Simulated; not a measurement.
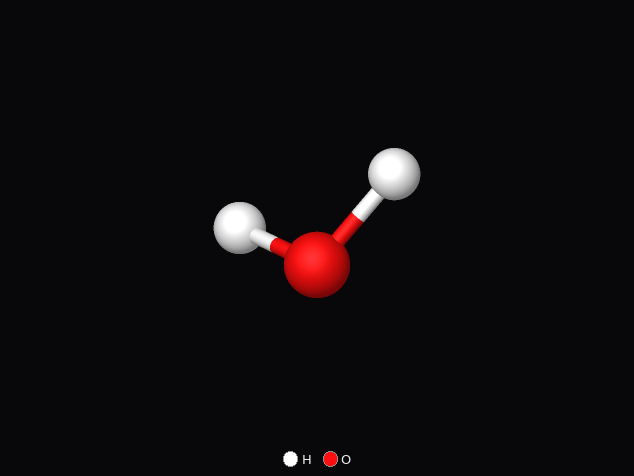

Harmonic vibrations computed with RKS PBE0-D4/def2-TZVP at a stationary point of the same level.

**How many imaginary frequencies does it have?**

A minimum: no imaginary frequency, and the lowest mode lies at 1623 cm⁻¹.

**How many vibrational modes are there, and where do they lie?**

3 modes: 1623, 3852, 3960 cm⁻¹.

Run time: the PBE0-D4/def2-TZVP vibrational analysis behind this (3 atoms in its input) took 0.9 s of wall time on 4 threads of Arm Neoverse V2. The host was shared, and the program was a development build.
